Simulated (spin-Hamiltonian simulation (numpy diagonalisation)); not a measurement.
# Zeeman diagram of Cu²⁺

Levels of a spin Hamiltonian for Cu²⁺ in an elongated octahedron with the field along y. Spin S = 1/2; g = 2.0264, 2.0774 and 2.2118 along x, y and z; A(⁶³Cu) = 3.20, 8.47 and −503 MHz along x, y and z.

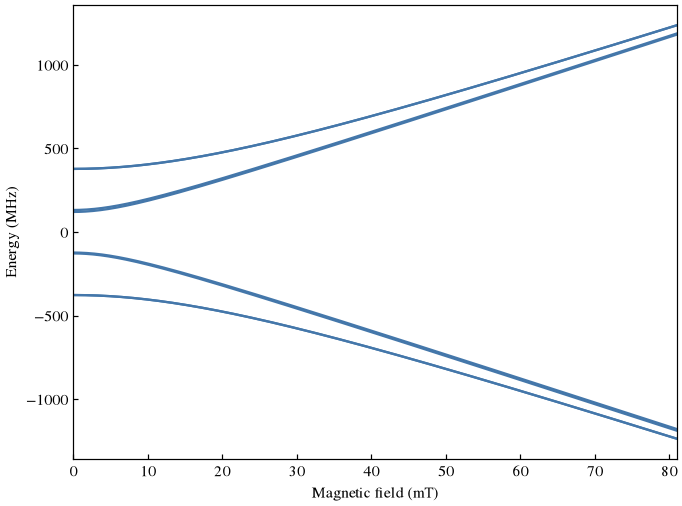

The diagram has 8 levels: 2S + 1 = 2 for the electron spin times 2I + 1 = 4 for the ⁶³Cu nucleus. At zero field they fall into six groups between 0 and 755 MHz above the lowest. The splitting comes from the hyperfine coupling alone. Towards strong fields the slopes approach ±g μ_B/2h = ±14.5 GHz/T.

Values given without a source come from calculations.
